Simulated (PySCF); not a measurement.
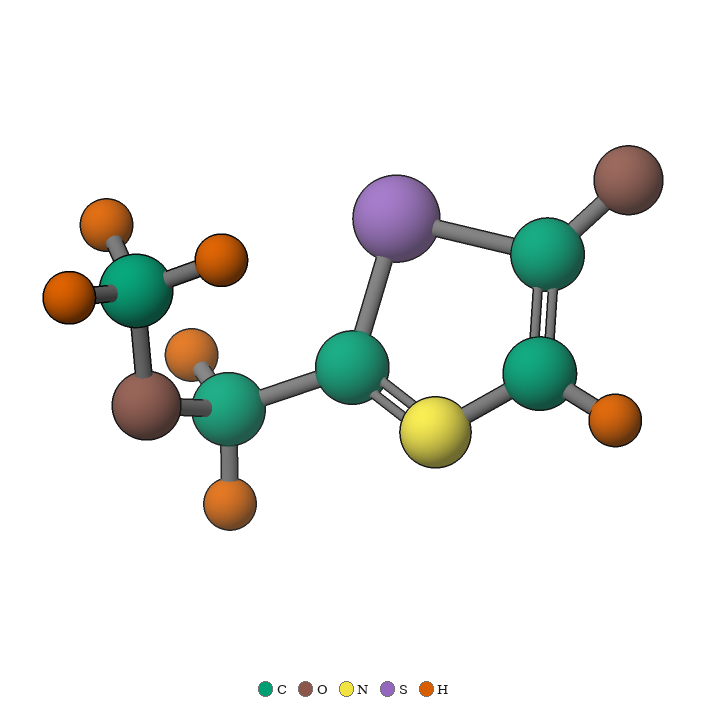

State: charge −1, singlet. Computed geometry: GFN2-xTB optimisation. No frequency run is at hand to confirm it as a minimum. Level of theory: ωB97X-D/def2-SVPD, gas phase (PySCF 2.14.0).

Computed properties:

The species is C₅H₆NO₂S⁻ (`COCc1ncc([O-])s1`).
- HOMO energy (Kohn–Sham orbital): −2.55 eV
- mean static polarisability: 106.3 bohr³

Timing: the TDDFT wB97X-D/def2-SVPD run behind this (15 atoms in its input) took 2.1 min of wall time on one thread of Arm Neoverse N1, with a peak memory of 1 GiB. The host was shared, so the time is rough.
